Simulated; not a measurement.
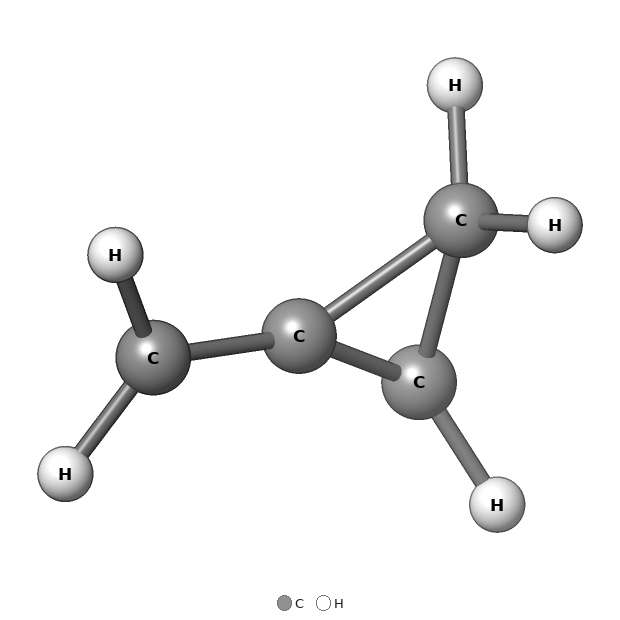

Every bond is drawn as one stick, whatever its order.

Charge −1, singlet. The geometry was computed by an optimisation with PBE0-D4/def2-TZVPD. No frequency run is at hand to confirm it as a minimum.

Describe the molecule.

The species is C₄H₅⁻. The point group is C1. Coordination, clear cases only: 1 C trigonal planar; 1 C trigonal pyramidal.

Run time: a run of the PBE0-D4/def2-TZVPD calculation behind this (9 atoms in its input) needed 33 s (wall time) on 2 threads of AMD EPYC 7R32. The host was shared with other jobs. The program was a development build.
